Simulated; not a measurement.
# SnH2: how the settings move a single-point run

How sensitive is a single-point run of SnH2 to its settings? A reference run comes first, then six runs with altered input. The cell is built on a prototype (fluorite) and needn't be the phase found in nature.

Program: an electronic-structure code. Level of theory: reference: DFT, PBE, plane waves, PAW. These are calculated values, not measurements.

2 further runs of the same task are left out: 1 for a known fault of the program, 1 that didn't finish.

### Step 1. The starting structure

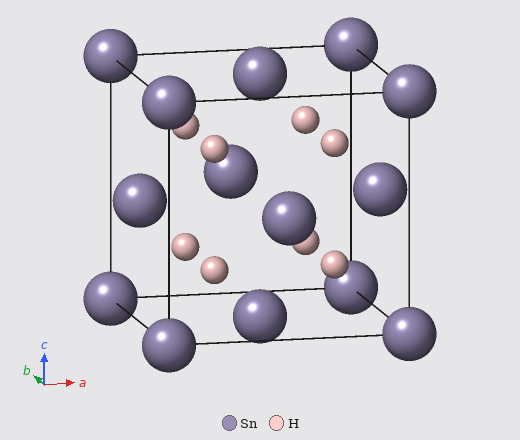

The starting structure, seen slightly off an axis (tin purple, hydrogen pink). Atoms on the faces are drawn again on the opposite ones. The cell drawn here is the conventional one.

Structure file:

```cif
data_structure
_symmetry_space_group_name_H-M 'Fm-3m'
_symmetry_Int_Tables_number 225
_cell_length_a 5.3090
_cell_length_b 5.3090
_cell_length_c 5.3090
_cell_angle_alpha 90.000
_cell_angle_beta 90.000
_cell_angle_gamma 90.000
_cell_volume 149.64
loop_
_atom_site_label
_atom_site_type_symbol
_atom_site_symmetry_multiplicity
_atom_site_Wyckoff_symbol
_atom_site_fract_x
_atom_site_fract_y
_atom_site_fract_z
_atom_site_occupancy
Sn1 Sn 4 a 0.00000 0.00000 0.00000 1
H1 H 8 c 0.25000 0.75000 0.75000 1
```

### Step 2. Reference

input.yaml

```yaml
crystal:
  lattice:
    - [0.0, 2.6545080103, 2.6545080103]
    - [2.6545080103, 0.0, 2.6545080103]
    - [2.6545080103, 2.6545080103, 0.0]
  atoms:
    - { symbol: Sn, position: [0.0, 0.0, 0.0] }
    - { symbol: H, position: [0.25, 0.25, 0.25] }
    - { symbol: H, position: [0.75, 0.75, 0.75] }
kpoints:
  mp_grid: { grid: [6, 6, 6] }
hamiltonian:
  xc: pbe
scf:
  occupations: { method: fermi_dirac, width: 0.02 }
  n_extra_bands: 4
output:
  forces: true
  stress: true
  eigenvalues: true
  write_density: true
  write_potential: true
  elf: true
  volumetric_format: npy
```

The run is started by

```sh
> dft run input.yaml --threads 4 --pin off --max-ram 3686MiB --backend cpu --events-out ev --progress --plain --runs-dir out
```

The main lines of its log:

```text
[...]
Basis set: ecut = 420 eV, 725 PW (Γ), exchange–correlation on 54×54×54 points (8 copies of the dense FFT grid, shifted against one another)
[...]
k-points: 16 of 216
[...]
SCF iter   1: F=—  HF=-6054.420663 eV  |F-HF|=—  |Δ(HF+E_count)|=         —  Δρ=1.00e-3  dr2=3.62e-4  ethr=1.77e-3  ⟨swp⟩=5.9  Hψ=1109  notcnv=0
preconditioner: auto → none  [insulator: Δε(μ)=0.445 eV  Ē_g=20.177 eV  σ=0.020 eV  W_gap=0.62  n_scr=14 (ndim 8)  ℏωp=24.3 eV  f_vac=0.006  D(μ)=2.60/eV (n_scr^D=26)  ε∞_Penn≈2.4]
SCF iter   2: F=—  HF=-6054.419894 eV  |F-HF|=—  |Δ(HF+E_count)|=   7.70e-4  Δρ=5.99e-4  dr2=8.63e-5  ethr=2.26e-6  ⟨swp⟩=2.0  Hψ=494  notcnv=0  defer=1
[...]
SCF iter   5: F=-6054.419950 eV  HF=-6054.419950 eV  |F-HF|=2.53e-8  |Δ(HF+E_count)|=   1.22e-6  Δρ=5.92e-6  dr2=6.32e-9  ethr=2.48e-9  ⟨swp⟩=2.0  Hψ=310  notcnv=0  defer=1
SCF iter   6: F=-6054.419950 eV  HF=-6054.419950 eV  |F-HF|=2.55e-10  |Δ(HF+E_count)|=   2.95e-8  Δρ=1.02e-6  dr2=2.01e-10  ethr=3.95e-11  ⟨swp⟩=5.5  Hψ=1025  notcnv=0
[...]
SCF converged after 6 iterations
Free energy (F): -6054.419950 eV
[...]
E sigma→0 (E₀):  -6054.418480 eV
[...]
Fermi energy:    8.216160 eV
[...]
  P = ⅓ Tr σ = 1.6660 GPa (16.660 kbar)
[...]
```

It took 0.8 s on 4 threads of Arm Neoverse N1, shared host; peak memory 0.28 GiB.

### Step 3. Changed: occupations.method cold, occupations.width 0.5

input.yaml: that of step 2 with these lines changed.

```diff
@@ -14,3 +14,3 @@
 scf:
-  occupations: { method: fermi_dirac, width: 0.02 }
+  occupations: { method: cold, width: 0.5 }
   n_extra_bands: 4
@@ -20,5 +20 @@
   eigenvalues: true
-  write_density: true
-  write_potential: true
-  elf: true
-  volumetric_format: npy
```

The run is started by

```sh
> dft run input.yaml --threads 4 --pin off --max-ram 3686MiB --backend cpu --events-out ev --progress --plain --runs-dir out
```

Output, cut to the lines that bear on the results:

```text
Warning: RAYON_NUM_THREADS=4 ignored (pool sized by the plan → 4); use --threads N
scf.n_extra_bands = 4 over 8 filled bands (N_el = 16.0): the run solves 12 bands
[...]
Pseudopotentials: kind: paw
Pseudopotential: Sn, paw, valence charge 14, recommended cutoff 420 eV (normal), Sn.paw
Pseudopotential: H, paw, valence charge 1, recommended cutoff 420 eV (normal), H.paw
Functional definition: PBE
[...]
Crystal: 3 atoms, lattice volume = 37.410 Å³
Basis set: ecut = 420 eV, 725 PW (Γ), exchange–correlation on 54×54×54 points (8 copies of the dense FFT grid, shifted against one another)
Bands: 12, of which v1, the nominal top of the filled ones, is band 8 counted from 1 (7 counted from 0)
Symmetry: 48 space group operations
Space group: Fm-3m (ITA 225), of the structure as read, at distance tolerance 3.3e-5 Å
k-points: 16 of 216
[...]
SCF iter   1: F=—  HF=-6054.425077 eV  |F-HF|=—  |Δ(HF+E_count)|=         —  Δρ=1.60e-3  dr2=1.05e-3  ethr=1.77e-3  ⟨swp⟩=5.1  Hψ=988  notcnv=0
[...]
SCF iter   7: F=-6054.424267 eV  HF=-6054.424267 eV  |F-HF|=2.81e-9  |Δ(HF+E_count)|=   1.20e-7  S|Δr|=    0.00e0  Δρ=1.83e-6  dr2=1.12e-9  ethr=6.25e-10  ⟨swp⟩=5.5  Hψ=875  notcnv=0
[...]
SCF converged after 7 iterations
Stability not checked: this state was not tested for a lower state beside it, because cold or Methfessel-Paxton smearing, or corrected tetrahedra, fill the levels in a way that the test cannot read (fill_not_monotonic; see scf.lower_state_search)
Free energy (F): -6054.424267 eV
[...]
E sigma→0 (E₀):  -6054.429022 eV
Entropy (-TS):   0.014264 eV (4.755 meV/atom)
Fermi energy:    8.238202 eV
[...]
--- Forces (eV/Å), atoms counted from 1 ---
  atom   1  Sn    -0.00000000     0.00000000    -0.00000000
  atom   2  H     -0.00000000     0.00000000     0.00000000
  atom   3  H     -0.00000000     0.00000000    -0.00000000
[...]
--- Stress (GPa, compression-positive) ---
        2.154805      -0.000000       0.000000
       -0.000000       2.154805      -0.000000
        0.000000       0.000000       2.154805
  P = ⅓ Tr σ = 2.1548 GPa (21.548 kbar)
--- Band table (eV; the first three rows and the last of 16) ---
  k-point 0: bands = ["-13.5594", "-13.5594", "-13.5594", "-13.5325", "-13.5325", "-3.3717", "7.2398", "12.8162", "12.8162", "12.8162", "13.4296", "16.2495"]
[...]
```

It took 0.62 s on 4 threads of Arm Neoverse N1, shared host; peak memory 0.28 GiB.

Changing the smearing moves the energy by -3.5 meV/atom (σ→0 values), and the pressure goes from 1.7 to 2.2 GPa.

### Step 4. Variant: occupations.method methfessel_paxton, occupations.width 0.001

input.yaml: that of step 2 with these lines changed.

```diff
@@ -14,3 +14,3 @@
 scf:
-  occupations: { method: fermi_dirac, width: 0.02 }
+  occupations: { method: methfessel_paxton, width: 0.001 }
   n_extra_bands: 4
@@ -20,5 +20 @@
   eigenvalues: true
-  write_density: true
-  write_potential: true
-  elf: true
-  volumetric_format: npy
```

The run is started by

```sh
> dft run input.yaml --threads 4 --pin off --max-ram 3686MiB --backend cpu --events-out ev --progress --plain --runs-dir out
```

Output, cut to the lines that bear on the results:

```text
Warning: RAYON_NUM_THREADS=4 ignored (pool sized by the plan → 4); use --threads N
scf.n_extra_bands = 4 over 8 filled bands (N_el = 16.0): the run solves 12 bands
[...]
[... 4 set-up lines as earlier in the session ...]
[...]
Crystal: 3 atoms, lattice volume = 37.410 Å³
Basis set: ecut = 420 eV, 725 PW (Γ), exchange–correlation on 54×54×54 points (8 copies of the dense FFT grid, shifted against one another)
Bands: 12, of which v1, the nominal top of the filled ones, is band 8 counted from 1 (7 counted from 0)
[... 2 set-up lines as earlier in the session ...]
k-points: 16 of 216
[...]
SCF converged after 5 iterations
Stability not checked: this state was not tested for a lower state beside it, because cold or Methfessel-Paxton smearing, or corrected tetrahedra, fill the levels in a way that the test cannot read (fill_not_monotonic; see scf.lower_state_search)
Free energy (F): -6054.417039 eV
[...]
E sigma→0 (E₀):  -6054.417032 eV
Entropy (-TS):   -0.000029 eV (-0.010 meV/atom)
Fermi energy:    8.206136 eV
[...]
--- Forces (eV/Å), atoms counted from 1 ---
  atom   1  Sn     0.00000000     0.00000000     0.00000000
  atom   2  H      0.00000000     0.00000000    -0.00000000
  atom   3  H      0.00000000    -0.00000000     0.00000000
[...]
--- Stress (GPa, compression-positive) ---
        1.665900      -0.000000       0.000000
       -0.000000       1.665900       0.000000
       -0.000000       0.000000       1.665900
  P = ⅓ Tr σ = 1.6659 GPa (16.659 kbar)
--- Band table (eV; the first three rows and the last of 16) ---
  k-point 0: bands = ["-13.5811", "-13.5811", "-13.5811", "-13.5535", "-13.5535", "-3.3814", "7.2272", "12.8072", "12.8072", "12.8072", "13.4154", "16.2417"]
[...]
```

Run time: 0.59 s. Hardware: 4 threads of Arm Neoverse N1, shared host; peak memory 0.28 GiB.

Changing the smearing leaves the energy as it was (+0.5 meV/atom).

### Step 5. Changing settings: preconditioner resta

input.yaml: that of step 2 with these lines changed.

```diff
@@ -16,2 +16,3 @@
   n_extra_bands: 4
+  mixing: { preconditioner: resta }
 output:
@@ -20,5 +21 @@
   eigenvalues: true
-  write_density: true
-  write_potential: true
-  elf: true
-  volumetric_format: npy
```

The run is started by

```sh
> dft run input.yaml --threads 4 --pin off --max-ram 3686MiB --backend cpu --events-out ev --progress --plain --runs-dir out
```

Output, cut to the lines that bear on the results:

```text
Warning: RAYON_NUM_THREADS=4 ignored (pool sized by the plan → 4); use --threads N
scf.n_extra_bands = 4 over 8 filled bands (N_el = 16.0): the run solves 12 bands
[...]
[... 4 set-up lines as earlier in the session ...]
[...]
Crystal: 3 atoms, lattice volume = 37.410 Å³
Basis set: ecut = 420 eV, 725 PW (Γ), exchange–correlation on 54×54×54 points (8 copies of the dense FFT grid, shifted against one another)
Bands: 12, of which v1, the nominal top of the filled ones, is band 8 counted from 1 (7 counted from 0)
[... 2 set-up lines as earlier in the session ...]
k-points: 16 of 216
[...]
SCF iter   1: F=—  HF=-6054.420663 eV  |F-HF|=—  |Δ(HF+E_count)|=         —  Δρ=1.00e-3  dr2=3.62e-4  ethr=1.77e-3  ⟨swp⟩=5.9  Hψ=1109  notcnv=0
[...]
SCF iter   6: F=-6054.419950 eV  HF=-6054.419950 eV  |F-HF|=1.14e-9  |Δ(HF+E_count)|=   2.17e-8  Δρ=1.21e-6  dr2=4.79e-10  ethr=7.86e-11  ⟨swp⟩=2.6  Hψ=724  notcnv=0
[...]
SCF converged after 6 iterations
Free energy (F): -6054.419950 eV
[...]
E sigma→0 (E₀):  -6054.418480 eV
Entropy (-TS):   -0.002940 eV (-0.980 meV/atom)
Fermi energy:    8.216144 eV
[...]
--- Forces (eV/Å), atoms counted from 1 ---
  atom   1  Sn     0.00000000     0.00000000     0.00000000
  atom   2  H     -0.00000000     0.00000000     0.00000000
  atom   3  H     -0.00000000    -0.00000000     0.00000000
[...]
--- Stress (GPa, compression-positive) ---
        1.666022      -0.000000      -0.000000
        0.000000       1.666022       0.000000
       -0.000000       0.000000       1.666022
  P = ⅓ Tr σ = 1.6660 GPa (16.660 kbar)
--- Band table (eV; the first three rows and the last of 16) ---
  k-point 0: bands = ["-13.5810", "-13.5810", "-13.5810", "-13.5534", "-13.5534", "-3.3815", "7.2271", "12.8072", "12.8072", "12.8072", "13.4154", "16.2417"]
[...]
```

Wall time 0.6 s (4 threads of Arm Neoverse N1, shared host); peak memory 0.28 GiB.

Energy and cycle count are those of the reference, so the change (mixing) left the result and the number of cycles as they were.

### Step 6. Variant: n_extra_bands 24

input.yaml: that of step 2 with these lines changed.

```diff
@@ -15,3 +15,3 @@
   occupations: { method: fermi_dirac, width: 0.02 }
-  n_extra_bands: 4
+  n_extra_bands: 24
 output:
@@ -20,5 +20 @@
   eigenvalues: true
-  write_density: true
-  write_potential: true
-  elf: true
-  volumetric_format: npy
```

The run is started by

```sh
> dft run input.yaml --threads 4 --pin off --max-ram 3686MiB --backend cpu --events-out ev --progress --plain --runs-dir out
```

Output, cut to the lines that bear on the results:

```text
Warning: RAYON_NUM_THREADS=4 ignored (pool sized by the plan → 4); use --threads N
scf.n_extra_bands = 24 over 8 filled bands (N_el = 16.0): the run solves 32 bands
[...]
[... 4 set-up lines as earlier in the session ...]
[...]
Crystal: 3 atoms, lattice volume = 37.410 Å³
Basis set: ecut = 420 eV, 725 PW (Γ), exchange–correlation on 54×54×54 points (8 copies of the dense FFT grid, shifted against one another)
Bands: 32, of which v1, the nominal top of the filled ones, is band 8 counted from 1 (7 counted from 0)
[... 2 set-up lines as earlier in the session ...]
k-points: 16 of 216
[...]
SCF iter   1: F=—  HF=-6054.420345 eV  |F-HF|=—  |Δ(HF+E_count)|=         —  Δρ=9.68e-4  dr2=3.29e-4  ethr=1.77e-3  ⟨swp⟩=6.1  Hψ=2634  notcnv=0  defer=57
[...]
SCF iter   6: F=-6054.419950 eV  HF=-6054.419950 eV  |F-HF|=1.53e-10  |Δ(HF+E_count)|=   2.86e-8  Δρ=4.76e-7  dr2=7.88e-11  ethr=4.18e-11  ⟨swp⟩=8.5  Hψ=2901  notcnv=0
[...]
SCF converged after 6 iterations
Free energy (F): -6054.419950 eV
[...]
E sigma→0 (E₀):  -6054.418480 eV
Entropy (-TS):   -0.002940 eV (-0.980 meV/atom)
Fermi energy:    8.216163 eV
[...]
--- Forces (eV/Å), atoms counted from 1 ---
  atom   1  Sn    -0.00000000     0.00000000    -0.00000000
  atom   2  H     -0.00000000     0.00000000    -0.00000000
  atom   3  H     -0.00000000     0.00000000     0.00000000
[...]
--- Stress (GPa, compression-positive) ---
        1.665972       0.000000      -0.000000
        0.000000       1.665972      -0.000000
       -0.000000       0.000000       1.665972
  P = ⅓ Tr σ = 1.6660 GPa (16.660 kbar)
--- Band table (eV; the first three rows and the last of 16) ---
[...]
```

Run time: 0.77 s. Hardware: 4 threads of Arm Neoverse N1, shared host; peak memory 0.28 GiB.

Energy and cycle count are those of the reference, so the change (band count) left the result and the number of cycles as they were.

### Step 7. Changing settings: mp_grid.grid [2, 2, 2]

input.yaml: that of step 2 with these lines changed.

```diff
@@ -10,3 +10,3 @@
 kpoints:
-  mp_grid: { grid: [6, 6, 6] }
+  mp_grid: { grid: [2, 2, 2] }
 hamiltonian:
@@ -20,5 +20 @@
   eigenvalues: true
-  write_density: true
-  write_potential: true
-  elf: true
-  volumetric_format: npy
```

The run is started by

```sh
> dft run input.yaml --threads 4 --pin off --max-ram 3686MiB --backend cpu --events-out ev --progress --plain --runs-dir out
```

Output, cut to the lines that bear on the results:

```text
Warning: RAYON_NUM_THREADS=4 ignored (pool sized by the plan → 4); use --threads N
scf.n_extra_bands = 4 over 8 filled bands (N_el = 16.0): the run solves 12 bands
[...]
[... 4 set-up lines as earlier in the session ...]
[...]
Crystal: 3 atoms, lattice volume = 37.410 Å³
Basis set: ecut = 420 eV, 725 PW (Γ), exchange–correlation on 54×54×54 points (8 copies of the dense FFT grid, shifted against one another)
Bands: 12, of which v1, the nominal top of the filled ones, is band 8 counted from 1 (7 counted from 0)
[... 2 set-up lines as earlier in the session ...]
k-points: 3 of 8
[...]
SCF iter   1: F=—  HF=-6052.917295 eV  |F-HF|=—  |Δ(HF+E_count)|=         —  Δρ=1.80e-2  dr2=6.99e-2  ethr=1.77e-3  ⟨swp⟩=6.3  Hψ=213  notcnv=0
[...]
SCF iter   8: F=-6052.910665 eV  HF=-6052.910665 eV  |F-HF|=2.41e-10  |Δ(HF+E_count)|=   9.69e-9  Δρ=1.01e-6  dr2=3.57e-10  ethr=6.25e-10  ⟨swp⟩=4.7  Hψ=120  notcnv=0
[...]
SCF converged after 8 iterations
Free energy (F): -6052.910665 eV
[...]
E sigma→0 (E₀):  -6052.899467 eV
Entropy (-TS):   -0.022397 eV (-7.466 meV/atom)
Fermi energy:    8.576084 eV
[...]
--- Forces (eV/Å), atoms counted from 1 ---
  atom   1  Sn    -0.00000000     0.00000000     0.00000000
  atom   2  H      0.00000000     0.00000000    -0.00000000
  atom   3  H     -0.00000000     0.00000000    -0.00000000
[...]
--- Stress (GPa, compression-positive) ---
       -4.850273      -0.000000       0.000000
       -0.000000      -4.850273      -0.000000
        0.000000      -0.000000      -4.850273
  P = ⅓ Tr σ = -4.8503 GPa (-48.503 kbar)
--- Band table (eV) ---
  k-point 0: bands = ["-13.8482", "-13.8482", "-13.8482", "-13.8171", "-13.8171", "-3.4923", "7.0438", "12.7061", "12.7061", "12.7061", "13.2366", "16.1208"]
[...]
```

It took 0.5 s on 4 threads of Arm Neoverse N1, shared host; peak memory 0.27 GiB.

Changing the k-point mesh moves the energy by +503.1 meV/atom, and the pressure goes from 1.7 to -4.9 GPa. Sampling errors of the energy have no fixed sign.

### Step 8. The same system, input altered

input.yaml: that of step 2 with these lines changed.

```diff
@@ -15,3 +15,3 @@
   occupations: { method: fermi_dirac, width: 0.02 }
-  n_extra_bands: 4
+  n_extra_bands: 0
 output:
@@ -20,5 +20 @@
   eigenvalues: true
-  write_density: true
-  write_potential: true
-  elf: true
-  volumetric_format: npy
```

The run is started by

```sh
> dft run input.yaml --threads 4 --pin off --max-ram 3686MiB --backend cpu --events-out ev --progress --plain --runs-dir out
```

Output:

```text
Error: inconsistent input (scf.n_extra_bands, scf.occupations.method): n_bands = 8 leaves no empty band above the 8 bands per channel that the deck's 16 electrons occupy, and the occupations search for the Fermi level (a smearing at a finite width, or tetrahedra): a level found among occupied bands alone can fill a metal as an insulator; raise scf.n_extra_bands until at least 9 bands are solved (omitted, it auto-derives to 12) (see scf.n_extra_bands in the input reference)
```

Wall time 0.07 s (4 threads of Arm Neoverse N1, shared host); peak memory 0.072 GiB.

### Step 9. Why it ended so

The run ended at the input check. It says: «inconsistent input (scf.n_extra_bands, scf.occupations.method): n_bands = 8 leaves no empty band above the 8 bands per channel that the deck's 16 electrons occupy ...»

The suspect setting: scf.n_extra_bands is 0. Too few bands are solved: occupations with a smearing or a moment need empty bands above the filled ones.

What to do: set scf.n_extra_bands to 4.

### Step 10. Side by side

| run | ending | energy change | pressure (GPa) | gap (eV) | force (eV/Å) | cycles | time |
| --- | --- | --- | --- | --- | --- | --- | --- |
| reference | converged | 0 | 1.7 | 0.00 | 0.00 | 6 | 0.8 s |
| 1: occupations.method cold, occupations.width 0.5 | converged | -3.5 meV/atom (σ→0) | 2.2 | 0.00 | 0.00 | 7 | 0.62 s |
| 2: occupations.method methfessel_paxton, occupations.width 0.001 | converged | +0.5 meV/atom (σ→0) | 1.7 | 0.00 | 0.00 | 5 | 0.59 s |
| 3: preconditioner resta | converged | 0.0 meV/atom | 1.7 | 0.00 | 0.00 | 6 | 0.6 s |
| 4: n_extra_bands 24 | converged | 0.0 meV/atom | 1.7 | 0.00 | 0.00 | 6 | 0.77 s |
| 5: mp_grid.grid [2, 2, 2] | converged | +503.1 meV/atom | -4.9 | 0.00 | 0.00 | 8 | 0.5 s |
| 6: n_extra_bands 0 | refused | - | - | - | - | - | 0.07 s |

Times don't compare one to one where runs were asked for different outputs or read a saved state (see the inputs); cycles may leave out searches for a lower state.

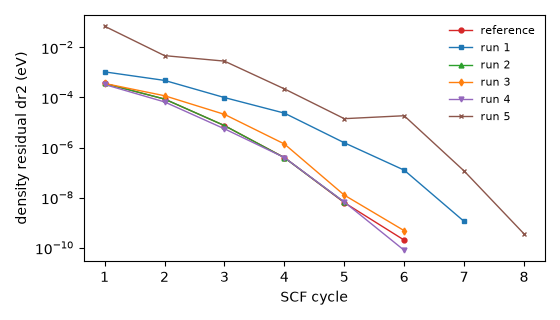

Residual by cycle in the longest SCF loop of each run; runs are numbered as in the table.

What this shows: 1 of the 6 altered inputs did not end normally.
